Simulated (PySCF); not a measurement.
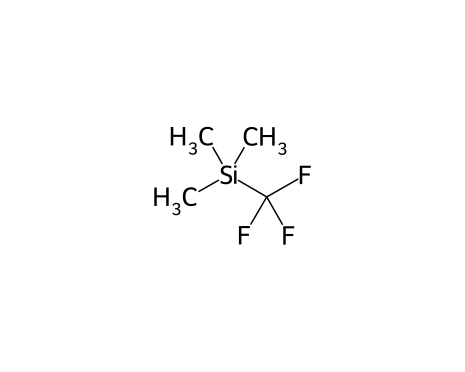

Structural formula above. Computed geometry: PBE0-D3(BJ)/def2-SVP optimisation. No frequency run is at hand to confirm it as a minimum.

What does the molecule look like in three dimensions?

Formula C₄H₉F₃Si. Its SMILES string is `C[Si](C)(C)C(F)(F)F`. It has no ring. Among its groups: C–F bond. Coordination: 4 C tetrahedral; 1 Si tetrahedral.

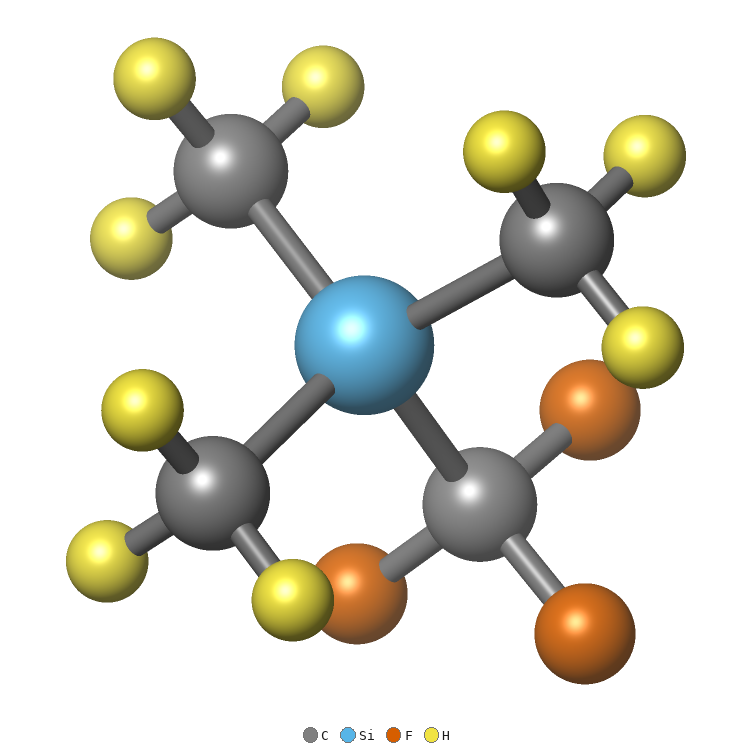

Run time: the PBE0-D3(BJ)/def2-SVP geometry optimisation behind this (17 atoms in its input) needed 3.6 min on one thread (processor not recorded).
